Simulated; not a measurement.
# AlClFH3O2: two geometries relaxed, part 2 of 4

Are the two ends of the reaction (ligand exchange) separate minima, and which lies lower? Each is relaxed from a guess. Meant to form: Al1–O6, H8–Cl2; to break: Al1–Cl2, H8–O6. The start is a guess near the saddle point, from which both ends are pulled out.

RKS PBE0/6-31G*.

## (5) More of the same log: end point A relaxed

Output, continued:

```text
864 factors; integrals over basis functions are off by at most 5.0e-4 eV
mean field -25970.38569183 eV, -954.3940708150 hartree, gradient 7.8e-6 eV, S^2 0.000000; 0 other end points of the search recorded, 0 dependent functions left out
the calculation of the forces begins
reference -25970.38572768 eV, -954.3940721326 hartree; 29, 29 occupied and 60, 60 virtual orbitals, 864 factors
relax step  15: F+E_penalty+E_count = -25970.38569183 eV  Δ(F+E_penalty+E_count) = -4.507e-3 eV  max|allowed force component| = 2.707e-1 eV/Å  Δτ_max = 0.0228 Å  (29 SCF iters, accepted)
these checks for a lower state are left out or cut short: starts, cluster_reference, orbital_swaps, neighbouring_geometries, increment
864 factors; integrals over basis functions are off by at most 5.1e-4 eV
mean field -25970.38996455 eV, -954.3942278348 hartree, gradient 6.8e-6 eV, S^2 0.000000; 0 other end points of the search recorded, 0 dependent functions left out
the calculation of the forces begins
reference -25970.39000050 eV, -954.3942291557 hartree; 29, 29 occupied and 60, 60 virtual orbitals, 864 factors
relax step  16: F+E_penalty+E_count = -25970.38996455 eV  Δ(F+E_penalty+E_count) = -4.273e-3 eV  max|allowed force component| = 1.737e-1 eV/Å  Δτ_max = 0.0451 Å  (28 SCF iters, accepted)
these checks for a lower state are left out or cut short: starts, cluster_reference, orbital_swaps, neighbouring_geometries, increment
864 factors; integrals over basis functions are off by at most 5.1e-4 eV
mean field -25970.38983784 eV, -954.3942231782 hartree, gradient 1.9e-5 eV, S^2 0.000000; 0 other end points of the search recorded, 0 dependent functions left out
the calculation of the forces begins
reference -25970.38987386 eV, -954.3942245019 hartree; 29, 29 occupied and 60, 60 virtual orbitals, 864 factors
relax step  17: F+E_penalty+E_count = -25970.38983784 eV  Δ(F+E_penalty+E_count) = +1.267e-4 eV  max|allowed force component| = 5.789e-1 eV/Å  Δτ_max = 0.1039 Å  (28 SCF iters, rejected (line search))
these checks for a lower state are left out or cut short: starts, cluster_reference, orbital_swaps, neighbouring_geometries, increment
864 factors; integrals over basis functions are off by at most 5.1e-4 eV
mean field evaluation 128: about -25970.3545 eV, gradient 2.4e0 eV
mean field -25970.39155926 eV, -954.3942864392 hartree, gradient 7.2e-6 eV, S^2 0.000000; 0 other end points of the search recorded, 0 dependent functions left out
the calculation of the forces begins
reference -25970.39159526 eV, -954.3942877621 hartree; 29, 29 occupied and 60, 60 virtual orbitals, 864 factors
relax step  18: F+E_penalty+E_count = -25970.39155926 eV  Δ(F+E_penalty+E_count) = -1.595e-3 eV  max|allowed force component| = 8.976e-2 eV/Å  Δτ_max = 0.0348 Å  (28 SCF iters, accepted)
these checks for a lower state are left out or cut short: starts, cluster_reference, orbital_swaps, neighbouring_geometries, increment
864 factors; integrals over basis functions are off by at most 5.2e-4 eV
mean field -25970.39503161 eV, -954.3944140457 hartree, gradient 1.5e-5 eV, S^2 0.000000; 0 other end points of the search recorded, 0 dependent functions left out
the calculation of the forces begins
reference -25970.39506760 eV, -954.3944153681 hartree; 29, 29 occupied and 60, 60 virtual orbitals, 864 factors
relax step  19: F+E_penalty+E_count = -25970.39503161 eV  Δ(F+E_penalty+E_count) = -3.472e-3 eV  max|allowed force component| = 1.550e-1 eV/Å  Δτ_max = 0.1000 Å  (28 SCF iters, accepted)
these checks for a lower state are left out or cut short: starts, cluster_reference, orbital_swaps, neighbouring_geometries, increment
864 factors; integrals over basis functions are off by at most 5.1e-4 eV
mean field -25970.39635442 eV, -954.3944626581 hartree, gradient 8.4e-6 eV, S^2 0.000000; 0 other end points of the search recorded, 0 dependent functions left out
the calculation of the forces begins
reference -25970.39639043 eV, -954.3944639814 hartree; 29, 29 occupied and 60, 60 virtual orbitals, 864 factors
relax step  20: F+E_penalty+E_count = -25970.39635442 eV  Δ(F+E_penalty+E_count) = -1.323e-3 eV  max|allowed force component| = 6.164e-2 eV/Å  Δτ_max = 0.0068 Å  (30 SCF iters, accepted)
these checks for a lower state are left out or cut short: starts, cluster_reference, orbital_swaps, neighbouring_geometries, increment
864 factors; integrals over basis functions are off by at most 5.1e-4 eV
mean field -25970.39656685 eV, -954.3944704646 hartree, gradient 8.3e-6 eV, S^2 0.000000; 0 other end points of the search recorded, 0 dependent functions left out
the calculation of the forces begins
reference -25970.39660286 eV, -954.3944717881 hartree; 29, 29 occupied and 60, 60 virtual orbitals, 864 factors
relax step  21: F+E_penalty+E_count = -25970.39656685 eV  Δ(F+E_penalty+E_count) = -2.124e-4 eV  max|allowed force component| = 6.259e-2 eV/Å  Δτ_max = 0.0131 Å  (31 SCF iters, accepted)
these checks for a lower state are left out or cut short: starts, cluster_reference, orbital_swaps, neighbouring_geometries, increment
864 factors; integrals over basis functions are off by at most 5.1e-4 eV
mean field evaluation 160: about -25970.3969 eV, gradient 1.2e-4 eV
mean field -25970.39689788 eV, -954.3944826297 hartree, gradient 7.4e-6 eV, S^2 0.000000; 0 other end points of the search recorded, 0 dependent functions left out
the calculation of the forces begins
reference -25970.39693382 eV, -954.3944839507 hartree; 29, 29 occupied and 60, 60 virtual orbitals, 864 factors
relax step  22: F+E_penalty+E_count = -25970.39689788 eV  Δ(F+E_penalty+E_count) = -3.310e-4 eV  max|allowed force component| = 1.677e-1 eV/Å  Δτ_max = 0.0483 Å  (28 SCF iters, accepted)
these checks for a lower state are left out or cut short: starts, cluster_reference, orbital_swaps, neighbouring_geometries, increment
864 factors; integrals over basis functions are off by at most 5.1e-4 eV
mean field -25970.39751627 eV, -954.3945053552 hartree, gradient 8.4e-6 eV, S^2 0.000000; 0 other end points of the search recorded, 0 dependent functions left out
the calculation of the forces begins
reference -25970.39755225 eV, -954.3945066775 hartree; 29, 29 occupied and 60, 60 virtual orbitals, 864 factors
relax step  23: F+E_penalty+E_count = -25970.39751627 eV  Δ(F+E_penalty+E_count) = -6.184e-4 eV  max|allowed force component| = 1.950e-2 eV/Å  Δτ_max = 0.0160 Å  (30 SCF iters, accepted)
864 factors; integrals over basis functions are off by at most 5.1e-4 eV
mean field -25970.39751627 eV, -954.3945053551 hartree, gradient 8.4e-6 eV, S^2 0.000000; 1 other end points of the search recorded, 0 dependent functions left out
the calculation of the forces begins
reference -25970.39755225 eV, -954.3945066775 hartree; 29, 29 occupied and 60, 60 virtual orbitals, 864 factors
Total energy: -25970.39755225 eV, -954.3945066775 hartree
Atom 0 at    -0.095875     0.001198     0.295812 Å, force    -0.000418    -0.007366     0.016222 eV/Å
Atom 1 at    -0.383965    -0.941908     2.183698 Å, force     0.000284     0.001753    -0.012499 eV/Å
Atom 2 at     1.500522     0.144265    -0.336402 Å, force     0.010723    -0.019503    -0.010495 eV/Å
Atom 3 at     1.884670    -0.493395    -0.943403 Å, force    -0.013264     0.016596     0.008812 eV/Å
Atom 4 at    -1.381142    -0.104793    -0.741354 Å, force     0.003025    -0.002838    -0.002189 eV/Å
Atom 5 at     0.054533     1.852513     0.909995 Å, force     0.009604     0.013169     0.018280 eV/Å
Atom 6 at     0.963283     2.061520     0.620378 Å, force    -0.003851    -0.000992    -0.005946 eV/Å
Atom 7 at     0.029073     1.910000     1.879375 Å, force    -0.006103    -0.000818    -0.012186 eV/Å
Dipole moment:     0.566805     0.655547     0.094570 e Å
```

Wall time 2.9 min (2 threads of AMD EPYC, shared host); peak memory 0.21 GiB.

Step by step:

```csv
step,energy from step 1 (eV),largest force component (eV/Å)
1,0.0000,1.2983
2,-0.2057,1.2926
3,-0.5187,1.6711
4,-0.7975,1.1000
5,-0.8756,0.6247
6,-0.9185,0.4393
7,-0.9446,0.3917
8,-0.9643,0.1871
9,-0.9723,0.3932
10,-0.9785,0.5329
11,-0.9884,0.2274
12,-0.9927,0.0869
13,-0.9995,0.3065
14,-1.0015,0.5133
15,-1.0060,0.2707
16,-1.0103,0.1737
17x,-1.0102,0.5789
18,-1.0119,0.0898
19,-1.0154,0.1550
20,-1.0167,0.0616
21,-1.0169,0.0626
22,-1.0172,0.1677
23,-1.0179,0.0195
```

Step 1 is the start. 1 step was tried and not accepted (marked x).

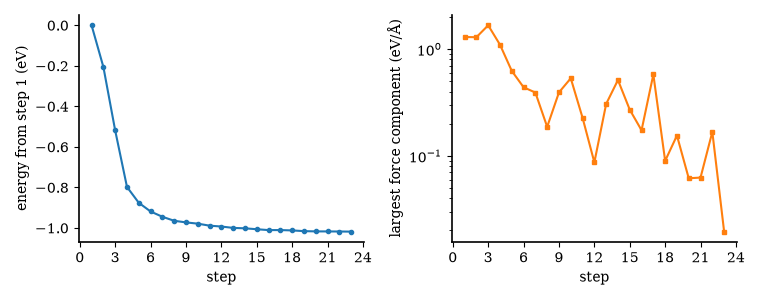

How energy and force went from step to step.

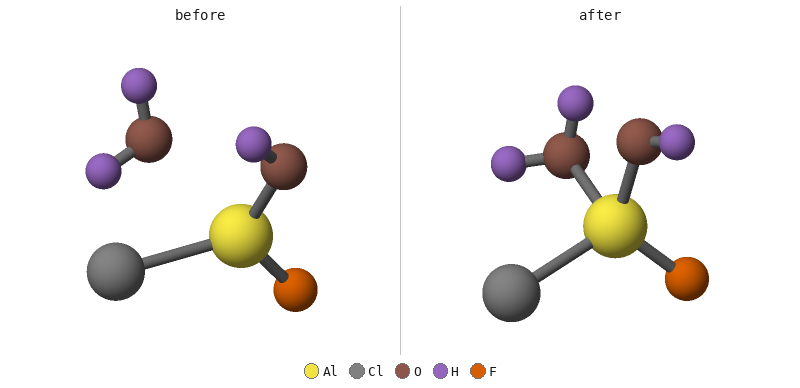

The structure before (left) and after (right), drawn at the same scale.

After: Bond lengths: Al1–Cl2 2.130 Å, Al1–O3 1.723 Å, O3–H4 0.961 Å, Al1–F5 1.655 Å, Al1–O6 1.956 Å, O6–H7 0.976 Å, O6–H8 0.971 Å. Angles: Cl2–Al1–O3 119.2°, Cl2–Al1–F5 115.0°, Cl2–Al1–O6 98.7°, O3–Al1–F5 119.7°, O3–Al1–O6 88.0°, F5–Al1–O6 108.5°, Al1–O3–H4 123.2°, Al1–O6–H7 100.4°, Al1–O6–H8 111.5°, H7–O6–H8 107.9°.

Pairs that crossed the distance rule for bonds on the way: came closer Al1–O6.

(Continued in part 3 of 4.)
